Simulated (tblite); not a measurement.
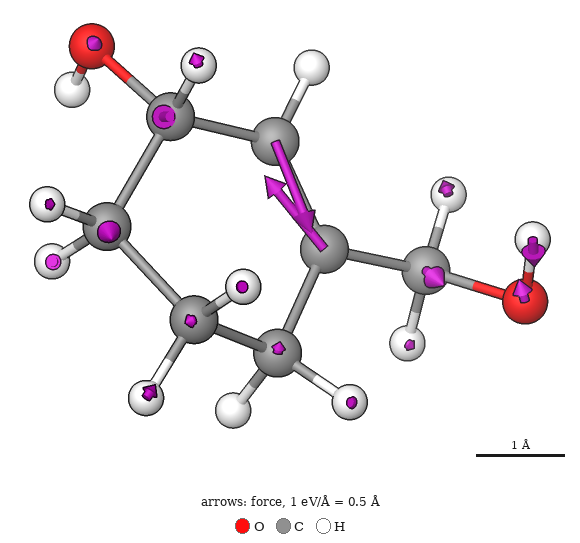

Starting geometry of C7H12O2 with the computed forces as purple arrows. A ball-and-stick model, seen at a tilt.

Computed with tblite, GFN2-xTB geometry optimisation, gas phase. 

### What follows when this structure is relaxed?

It isn't relaxed: the largest force vector, on a C atom, is 2.31 eV/Å. The final displacements have little in common with the starting forces (cosine between the two patterns 0.20). The energy falls by 16.4 kJ/mol in 62 geometry steps. The atom that moves furthest after the best rigid fit is an H atom (0.22 Å). Largest moves by element: H 0.22 Å, O 0.14 Å, C 0.06 Å. Some distances before and after: C–C 1.362 → 1.326 Å, H–O 0.984 → 0.964 Å, C–O 1.431 → 1.414 Å, C–H 1.106 → 1.091 Å. Bond angles that change, for instance: C–C–O 107.4° → 111.4°, O–C–H 107.7° → 103.9°, O–C–C 108.9° → 112.2°. The run took 0.44 s on 1 thread of Arm Neoverse V1 (shared host).
